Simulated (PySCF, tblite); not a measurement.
# C6H9BF2Se: geometry, infrared bands and NMR shifts

Aim: predict the infrared bands and NMR shifts of C6H9BF2Se (`CC1=CC[C@@H](B(F)F)C[Se]1`).

Computed with tblite 0.8.0 and PySCF 2.14.0, with density-fitted response routines of our own, on a single molecule in the gas phase. Atoms are numbered from 0 throughout.

## (1) The molecule as given

19 atoms, charge 0, multiplicity 1; geometry from: force field or distance geometry start.

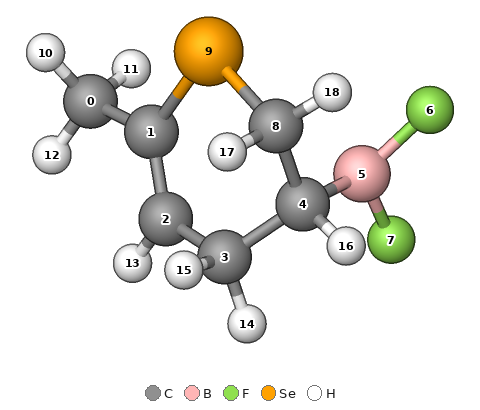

The starting geometry (carbon grey, boron pink, fluorine green, selenium orange, hydrogen white), atoms numbered.

## (2) Geometry optimisation with GFN2-xTB

Job settings and geometry (Å):

```
{"job": {"kind": "relax", "xc": "GFN2-xTB", "basis": "xTB"}, "charge": 0, "multiplicity": 1}
C      2.674800     0.299300     1.014300
C      1.350400     0.324800     0.315300
C      0.965300    -0.805100    -0.307900
C     -0.323100    -0.898200    -1.039100
C     -1.468700    -0.133400    -0.481500
B     -1.756700    -0.413400     1.054700
F     -2.727100     0.495100     1.659700
F     -1.896000    -1.795600     1.502600
C     -1.307600     1.365800    -0.755600
Se     0.226100     1.875500     0.320500
H      3.201200     1.235400     0.740700
H      2.472900     0.288600     2.114600
H      3.292200    -0.564000     0.735500
H      1.623800    -1.674600    -0.290900
H     -0.615400    -1.980700    -1.125500
H     -0.135500    -0.573600    -2.080400
H     -2.396900    -0.441400    -1.027300
H     -0.973200     1.458400    -1.824700
H     -2.216300     1.946200    -0.532400
```

The run is started by

```console
> OMP_NUM_THREADS=1 python probes_run.py task.json out
```

This one command runs all jobs of the session in turn.

What it wrote:

```text
step      E/eV     max force
  0    -852.74816    4.238
  1    -853.43167    2.467
  2    -853.63399    3.350
  3    -853.79595    1.215
  4    -853.86405    0.523
  5    -853.91633    0.739
  6    -853.93630    0.508
  7    -853.96113    0.436
  8    -853.97943    0.389
  9    -853.99828    0.398
 10    -854.00861    0.290
 11    -854.01478    0.174
 12    -854.01933    0.181
 13    -854.02508    0.241
 14    -854.03165    0.265
 15    -854.03763    0.179
 16    -854.04185    0.144
 17    -854.04500    0.157
 18    -854.04773    0.145
 19    -854.04997    0.117
 20    -854.05190    0.120
 21    -854.05379    0.136
 22    -854.05567    0.111
 23    -854.05718    0.096
 24    -854.05803    0.052
 25    -854.05849    0.059
 26    -854.05887    0.057
 27    -854.05926    0.050
 28    -854.05965    0.056
 29    -854.06007    0.058
 30    -854.06058    0.075
 31    -854.06123    0.078
 32    -854.06194    0.060
 33    -854.06254    0.064
 34    -854.06300    0.069
 35    -854.06344    0.071
 36    -854.06396    0.066
 37    -854.06443    0.051
 38    -854.06474    0.040
 39    -854.06493    0.039
 40    -854.06513    0.042
 41    -854.06541    0.040
 42    -854.06572    0.047
 43    -854.06597    0.041
 44    -854.06612    0.029
 45    -854.06623    0.023
 46    -854.06636    0.028
 47    -854.06650    0.031
 48    -854.06663    0.036
 49    -854.06674    0.036
 50    -854.06685    0.033
 51    -854.06697    0.026
 52    -854.06707    0.022
 53    -854.06715    0.023
 54    -854.06724    0.032
 55    -854.06735    0.035
 56    -854.06748    0.029
 57    -854.06759    0.025
 58    -854.06767    0.017
 59    -854.06772    0.020
 60    -854.06777    0.018
 61    -854.06782    0.018
 62    -854.06786    0.016
 63    -854.06791    0.021
 64    -854.06797    0.023
 65    -854.06804    0.024
 66    -854.06813    0.029
 67    -854.06826    0.027
 68    -854.06841    0.026
 69    -854.06858    0.036
 70    -854.06878    0.047
 71    -854.06901    0.042
 72    -854.06921    0.025
 73    -854.06936    0.025
 74    -854.06944    0.024
 75    -854.06952    0.025
 76    -854.06962    0.024
 77    -854.06972    0.021
 78    -854.06981    0.026
 79    -854.06991    0.027
 80    -854.07004    0.031
 81    -854.07020    0.038
 82    -854.07037    0.046
 83    -854.07052    0.023
 84    -854.07061    0.020
 85    -854.07067    0.018
 86    -854.07076    0.023
 87    -854.07081    0.022
 88    -854.07083    0.010
 89    -854.07085    0.009
```

The steps of the relaxation: (not every step is listed)

| step | energy from step 0 (eV) | largest force (eV/Å) |
| --- | --- | --- |
| 0 | 0.0000 | 4.2378 |
| 1 | -0.6835 | 2.4670 |
| 2 | -0.8858 | 3.3500 |
| 3 | -1.0478 | 1.2154 |
| 4 | -1.1159 | 0.5231 |
| 5 | -1.1682 | 0.7394 |
| 6 | -1.1881 | 0.5079 |
| 7 | -1.2130 | 0.4361 |
| 8 | -1.2313 | 0.3893 |
| 15 | -1.2895 | 0.1785 |
| 22 | -1.3075 | 0.1109 |
| 29 | -1.3119 | 0.0579 |
| 36 | -1.3158 | 0.0657 |
| 43 | -1.3178 | 0.0408 |
| 50 | -1.3187 | 0.0329 |
| 57 | -1.3194 | 0.0255 |
| 64 | -1.3198 | 0.0234 |
| 71 | -1.3209 | 0.0418 |
| 78 | -1.3216 | 0.0256 |
| 84 | -1.3225 | 0.0199 |
| 85 | -1.3225 | 0.0185 |
| 86 | -1.3226 | 0.0233 |
| 87 | -1.3227 | 0.0223 |
| 88 | -1.3227 | 0.0100 |
| 89 | -1.3227 | 0.0092 |

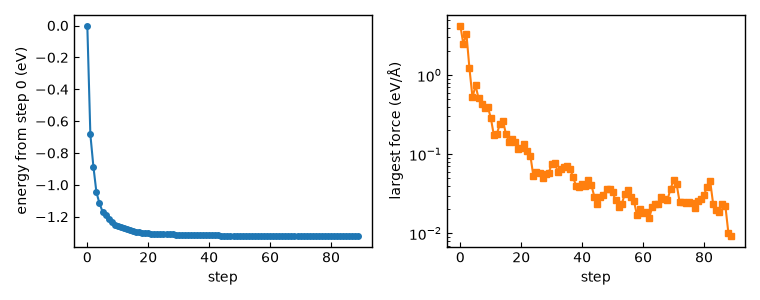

Energy and largest force along the relaxation.

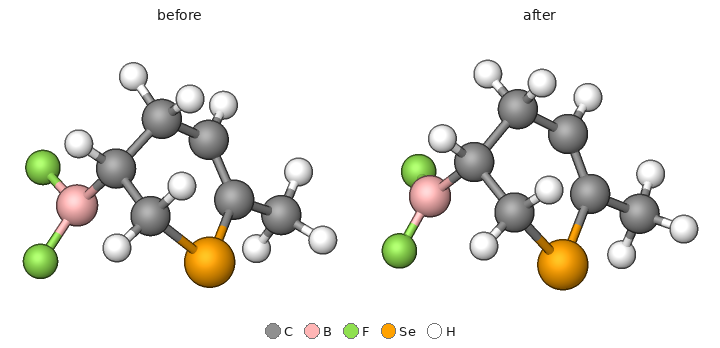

Before and after, at one scale.

Close pairs (by a distance rule), those that changed most:

| bond | before (Å) | after (Å) | change (Å) |
| --- | --- | --- | --- |
| B5–F7 | 1.460 | 1.315 | -0.144 |
| B5–F6 | 1.461 | 1.317 | -0.144 |
| C3–C4 | 1.486 | 1.535 | +0.049 |
| C8–H17 | 1.124 | 1.092 | -0.032 |
| C3–H14 | 1.125 | 1.093 | -0.032 |
| C0–H11 | 1.119 | 1.090 | -0.029 |
| C8–Se9 | 1.942 | 1.963 | +0.021 |
| C4–H16 | 1.120 | 1.100 | -0.020 |

The final coordinates are the input of the step that follows.

## (3) Harmonic vibrations with GFN2-xTB

Job settings and geometry (Å):

```
{"job": {"kind": "ir", "xc": "GFN2-xTB", "basis": "xTB"}, "charge": 0, "multiplicity": 1}
C      2.618671     0.358307     1.025807
C      1.291873     0.254080     0.340748
C      0.917528    -0.789545    -0.387718
C     -0.389159    -1.012562    -1.089824
C     -1.536907    -0.138111    -0.564970
B     -1.933653    -0.474849     0.941611
F     -2.688665     0.325476     1.664596
F     -1.590573    -1.587592     1.553190
C     -1.189077     1.343227    -0.698297
Se     0.191780     1.808868     0.616354
H      3.201053     1.170699     0.590877
H      2.474809     0.584700     2.082504
H      3.177722    -0.569441     0.932752
H      1.628315    -1.598683    -0.506065
H     -0.663391    -2.064171    -0.973488
H     -0.252277    -0.830574    -2.162022
H     -2.410872    -0.329675    -1.204025
H     -0.808895     1.581934    -1.693763
H     -2.048084     1.977163    -0.475727
```

What it wrote:

```text
mode    cm-1     km/mol
  1      12.7      0.35
  2      44.7      1.34
  3      63.8      0.11
  4     100.0      0.74
  5     153.6      0.29
  6     214.4      0.39
  7     230.1      1.15
  8     283.1      1.41
  9     296.8     12.46
 10     369.7     11.53
 11     389.1      0.63
 12     404.3      5.59
 13     433.8     17.48
 14     506.9     16.62
 15     528.3     61.18
 16     582.0      4.03
 17     671.1      4.59
 18     766.2     52.10
 19     779.9      8.40
 20     839.5      8.24
 21     892.5     12.14
 22     954.2      7.38
 23     984.2      1.12
 24    1026.0      7.30
 25    1051.6      7.77
 26    1093.6     13.08
 27    1099.9     26.58
 28    1142.1     12.64
 29    1152.1     19.34
 30    1196.5     15.26
 31    1209.5    122.00
 32    1241.8      8.54
 33    1284.5    339.08
 34    1291.1     29.06
 35    1301.8    172.66
 36    1341.1      4.49
 37    1397.0      9.44
 38    1428.2      1.49
 39    1461.2      8.37
 40    1469.4      2.50
 41    1471.1      4.59
 42    1704.3     15.00
 43    2881.8     40.22
 44    2918.1     33.98
 45    2952.4     23.37
 46    2971.9     29.49
 47    2981.2     14.57
 48    2993.2     16.18
 49    3007.8     12.59
 50    3032.0     11.98
 51    3037.8     62.23
```

The strongest bands and the atoms that carry them (share of the mass-weighted mode):

| cm⁻¹ | km/mol | atoms |
| --- | --- | --- |
| 528 | 61.2 | C8 25 %, B5 24 % |
| 766 | 52.1 | C4 41 %, B5 12 % |
| 1210 | 122.0 | B5 33 %, H14 18 %, H15 14 % |
| 1284 | 339.1 | B5 58 %, H13 14 %, F6 10 % |
| 1302 | 172.7 | C4 30 %, B5 28 % |
| 2882 | 40.2 | H16 93 % |
| 2918 | 34.0 | H15 87 % |
| 3038 | 62.2 | H12 72 %, H13 21 % |

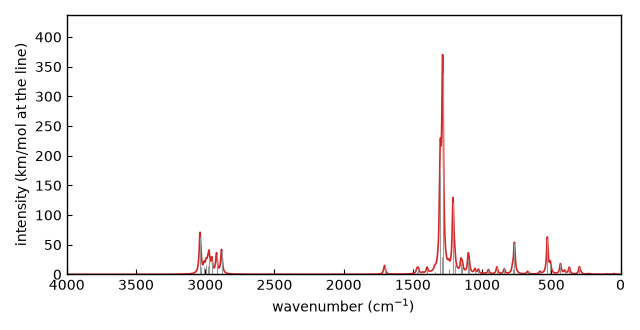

The infrared spectrum from these modes, unscaled. Lines are broadened to a width of 14 cm⁻¹ (Lorentzian).

## (4) Nuclear shieldings: PBE0/pcSseg-1

Settings changed since step 3:

```diff
@@ -1,2 +1,2 @@
-{"job": {"kind": "ir", "xc": "GFN2-xTB", "basis": "xTB"}, "charge": 0, "multiplicity": 1}
+{"job": {"kind": "nmr", "xc": "PBE0", "basis": "pcSseg-1"}, "charge": 0, "multiplicity": 1}
 C      2.618671     0.358307     1.025807
```

Method: GIAO PBE0/pcSseg-1 NMR shielding, non-relativistic, gas phase.

What it wrote:

```text
coarse grid: 76440 points
cycle   1  E = -2859.0813075023  dE =  3.105e-01  |g| = 9.368e-01  |ddm| = 4.220e+00
cycle   2  E = -2859.0345462843  dE =  4.676e-02  |g| = 9.862e-01  |ddm| = 1.001e+00
cycle   3  E = -2859.1695186397  dE = -1.350e-01  |g| = 1.692e-01  |ddm| = 6.810e-01
cycle   4  E = -2859.1740056436  dE = -4.487e-03  |g| = 4.608e-02  |ddm| = 1.698e-01
cycle   5  E = -2859.1744294358  dE = -4.238e-04  |g| = 1.863e-02  |ddm| = 5.612e-02
cycle   6  E = -2859.1745061176  dE = -7.668e-05  |g| = 4.180e-03  |ddm| = 1.682e-02
cycle   7  E = -2859.1745100640  dE = -3.946e-06  |g| = 1.176e-03  |ddm| = 4.345e-03
final grid: 163088 points
cycle   8  E = -2859.1743594669  dE =  2.499e-07  |g| = 1.690e-03  |ddm| = 4.089e-03
cycle   9  E = -2859.1743582568  dE =  1.210e-06  |g| = 2.738e-03  |ddm| = 4.222e-03
cycle  10  E = -2859.1743601678  dE = -1.911e-06  |g| = 3.193e-04  |ddm| = 2.681e-03
cycle  11  E = -2859.1743601910  dE = -2.324e-08  |g| = 3.950e-05  |ddm| = 2.685e-04
cycle  12  E = -2859.1743601913  dE = -3.142e-10  |g| = 9.651e-06  |ddm| = 4.515e-05
converged SCF energy = -2859.1743601913

GIAO shielding tensors (ppm)
atom      isotropic    diamagn.    paramagn.     s11        s22        s33       span
  0 C      159.254     244.691     -85.437    138.863    148.184    190.715     51.852
  1 C       44.734     259.684    -214.949    -56.048     48.551    141.701    197.749
  2 C       60.083     253.239    -193.157    -39.392     73.364    146.276    185.668
  3 C      155.441     247.449     -92.008    143.327    158.667    164.328     21.001
  4 C      162.452     253.651     -91.199    143.530    165.072    178.753     35.224
  5 B       73.737     192.346    -118.609     50.887     80.552     89.774     38.887
  6 F      248.592     466.872    -218.280     76.343    291.128    378.304    301.961
  7 F      240.008     468.921    -228.914     52.919    290.671    376.433    323.513
  8 C      154.854     247.894     -93.040    145.809    153.511    165.243     19.435
  9 Se    1531.328    2999.264   -1467.936   1083.572   1611.314   1899.096    815.524
 10 H       29.571      27.724       1.847     24.827     27.807     36.079     11.252
 11 H       29.761      28.467       1.295     25.104     28.617     35.562     10.459
 12 H       29.700      28.730       0.970     25.467     27.647     35.987     10.520
 13 H       25.618      32.622      -7.004     22.632     25.934     28.287      5.655
 14 H       29.138      30.550      -1.412     24.993     27.038     35.382     10.389
 15 H       29.288      30.282      -0.994     25.205     26.739     35.920     10.715
 16 H       29.774      29.850      -0.076     25.094     27.312     36.917     11.822
 17 H       28.523      30.555      -2.032     22.665     26.806     36.097     13.432
 18 H       28.868      30.442      -1.575     24.102     26.225     36.276     12.173
```

Run time: 2.1 min. Hardware: 1 thread of Arm Neoverse N1, shared host; peak memory 1.1 GiB.

The references, computed at this level on geometries of the same kind, shield at (ppm): 1H TMS 31.72, 13C TMS 186.9, 19F CFCl3 170.9, 11B BF3·OEt2 100.1, 77Se Me2Se 1758. Their shielding less the atom's gives the shift. The references are single molecules in the gas phase, so shifts against H2O, NH3, PH3, H3PO4 or CFCl3 are not on the usual liquid scales and can be off by tens of ppm. Atoms listed in one row are averaged.

| atoms | environment | σ (ppm) | δ (ppm) |
| --- | --- | --- | --- |
| C1 | fully substituted alkene carbon | 44.7 | 142.2 |
| C2 | alkene CH | 60.1 | 126.8 |
| C8 | sp3 CH2 bonded to Se | 154.9 | 32.1 |
| C3 | allylic sp3 CH2 | 155.4 | 31.5 |
| C0 | allylic methyl carbon | 159.3 | 27.7 |
| C4 | sp3 CH bonded to B | 162.5 | 24.5 |
| H13 | hydrogen on an alkene CH | 25.62 | 6.10 |
| H17 | hydrogen on an sp3 CH2 bonded to Se | 28.52 | 3.19 |
| H18 | hydrogen on an sp3 CH2 bonded to Se | 28.87 | 2.85 |
| H14 | hydrogen on an allylic sp3 CH2 | 29.14 | 2.58 |
| H15 | hydrogen on an allylic sp3 CH2 | 29.29 | 2.43 |
| H10, H11, H12 | hydrogen on an allylic methyl carbon | 29.68 | 2.04 |
| H16 | hydrogen on an sp3 CH bonded to B | 29.77 | 1.94 |
| B5 | boron bonded to C, 2 F | 73.7 | 26.3 |
| F6, F7 | fluorine bonded to B | 244.3 | -73.4 |
| Se9 | selenium bonded to 2 C, in a 6-membered ring | 1531 | 227 |

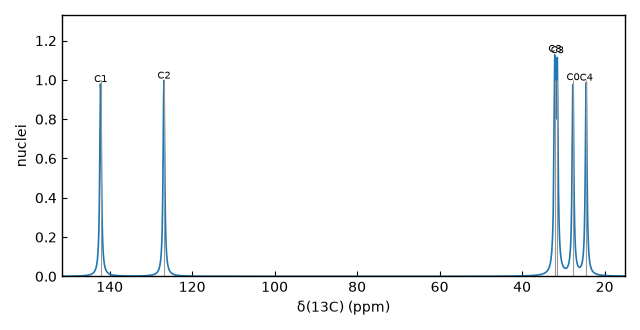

13C lines at the computed shifts, without couplings. Lines are broadened to a width of 0.47 ppm (Lorentzian).

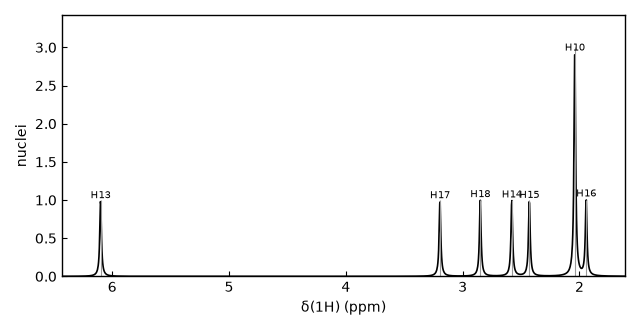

1H lines at the computed shifts, without couplings. Lines are broadened to a width of 0.02 ppm (Lorentzian).

The run also stored atomic charges by several schemes (e):

| atoms | Mulliken | IAO | Hirshfeld | ESP fit |
| --- | --- | --- | --- | --- |
| C0 | -0.14 | -0.42 | -0.12 | -0.51 |
| C1 | -0.39 | -0.12 | -0.03 | 0.01 |
| C2 | -0.08 | -0.19 | -0.07 | -0.09 |
| C3 | -0.10 | -0.26 | -0.07 | -0.27 |
| C4 | -0.52 | -0.29 | -0.10 | -0.03 |
| B5 | 0.84 | 0.72 | 0.29 | 0.60 |
| F6, F7 | -0.28 | -0.31 | -0.14 | -0.27 |
| C8 | -0.21 | -0.36 | -0.08 | -0.37 |
| Se9 | -0.05 | 0.17 | 0.06 | -0.07 |

Hirshfeld charges:

C0 -0.12; C1 -0.03; C2 -0.07; C3 -0.07; C4 -0.10; B5 0.29; F6 -0.14; F7 -0.13; C8 -0.08; Se9 0.06; H10 0.04; H11 0.04; H12 0.05; H13 0.04; H14 0.04; H15 0.04; H16 0.05; H17 0.04; H18 0.05

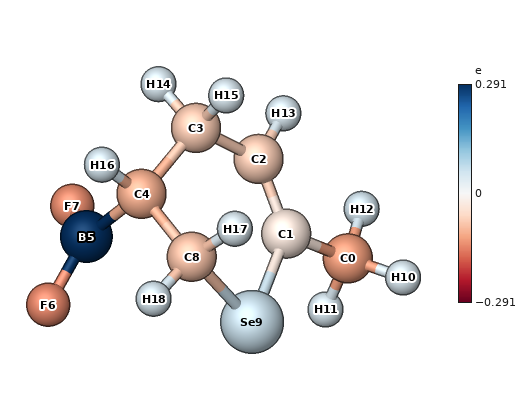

Hirshfeld charges, as colours on the atoms.

Mayer bond orders: C0–C1 1.06, C1–C2 1.80, C2–C3 1.05, C3–C4 1.02, C4–B5 0.91, B5–F6 1.12, B5–F7 1.13, C4–C8 0.99, C8–Se9 1.01, Se9–C1 1.02.

Ring of atoms C1, C2, C3, C4, C8, Se9: NICS(0) -2.4, NICS(1) -2.0, NICS(1)zz 2.4 ppm (means of both faces).

The fields below are evaluated on a grid from the run's orbitals.

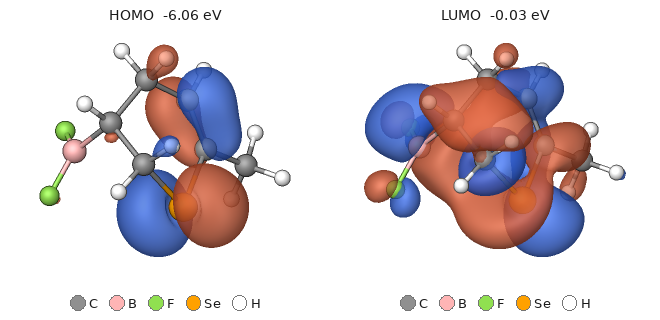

PBE0/pcSseg-1 orbitals near the gap, drawn at the value that encloses 70 % of each; the two colours are the two signs.

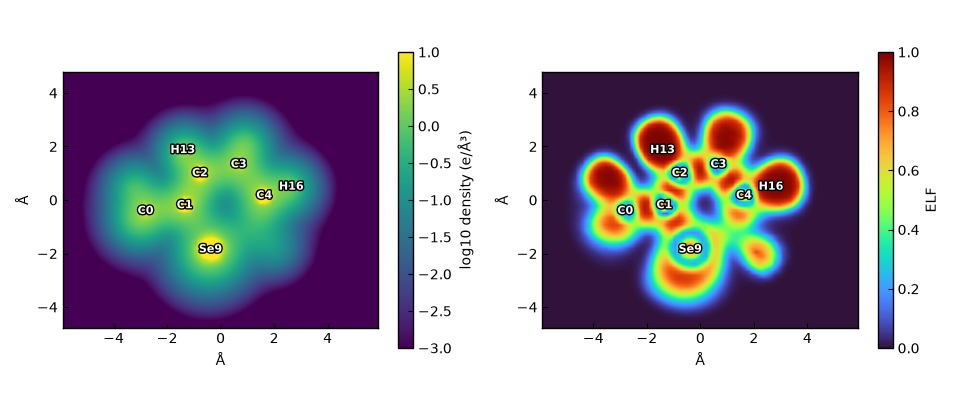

Density (left) and ELF (right) in a plane through or near 8 of the atoms.

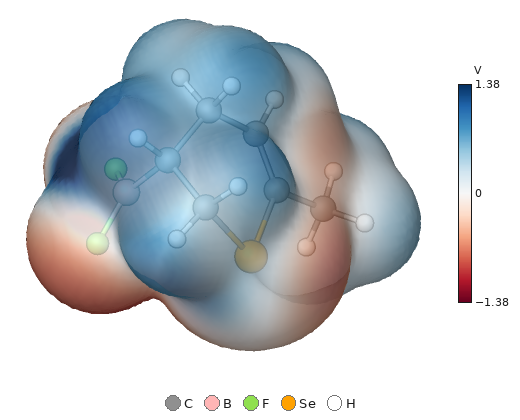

The potential that a unit positive charge feels on the 0.002 e/bohr³ surface, from -0.93 V near F6 to 1.38 V near B5.

## (5) Results

| quantity | value |
| --- | --- |
| strongest single infrared mode (GFN2-xTB) | 1284 cm⁻¹, 339 km/mol |
| zero-point energy (GFN2-xTB) | 88.1 kcal/mol |
| 13C shifts against TMS (PBE0/pcSseg-1) | 142.2, 126.8, 32.1, 31.5, 27.7, 24.5 ppm |
| 1H shifts against TMS (PBE0/pcSseg-1, means over atoms taken as alike) | 6.10, 3.19, 2.85, 2.58, 2.43, 2.04, 1.94 ppm |
| 11B shifts against BF3·OEt2 (PBE0/pcSseg-1) | 26.3 ppm |
| 19F shifts against CFCl3 (PBE0/pcSseg-1, means over atoms taken as alike) | -73.4 ppm |
| 77Se shifts against Me2Se (PBE0/pcSseg-1) | 227 ppm |
| surface potential, least and greatest | -0.93 V and 1.38 V |

**Reading.** Over 89 steps the energy fell by 1.323 eV; of the close pairs, B5–F7 changed most, 1.460 to 1.315 Å. All 51 modes are real, so the xTB geometry is a minimum. The strongest single mode, at 1284 cm⁻¹, moves mainly B5. Unscaled tight-binding wavenumbers are off by several per cent, some by more. Its intensities can rank the bands wrongly. The most deshielded hydrogen is H13 (hydrogen on an alkene CH), at 6.10 ppm: a vinylic proton, deshielded by the sp2 carbon and the C=C anisotropy. At PBE0/pcSseg-1: The widest tensor belongs to Se9: span 816 ppm, with a paramagnetic part of -1468 ppm. Spin-orbit coupling is left out, which matters for shieldings and couplings at and beside the heavy atoms.
